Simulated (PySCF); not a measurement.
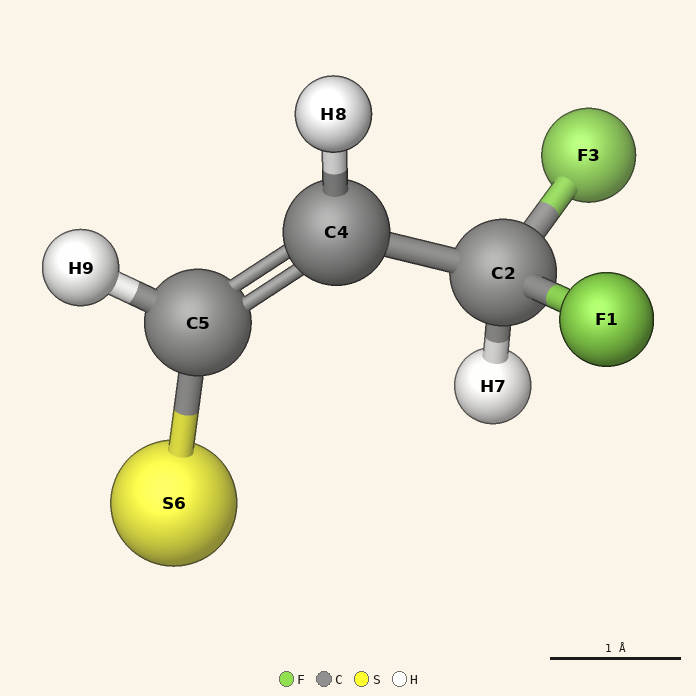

State: charge −1, singlet. Geometry: a frame of a GFN2-xTB molecular-dynamics simulation, not a minimum.

Which atoms are bonded, and how long are the bonds?

| bond | length (Å) | order |
| --- | --- | --- |
| F1–C2 | 1.396 | single |
| C2–F3 | 1.352 | single |
| C2–C4 | 1.400 | single |
| C2–H7 | 1.092 | single |
| C4–C5 | 1.337 | double |
| C4–H8 | 1.120 | single |
| C5–S6 | 1.662 | single |
| C5–H9 | 1.037 | single |

The PBE0/pcSseg-1 NMR shielding run behind this (9 atoms in its input) took 21 s (wall time) on one thread (processor not recorded).
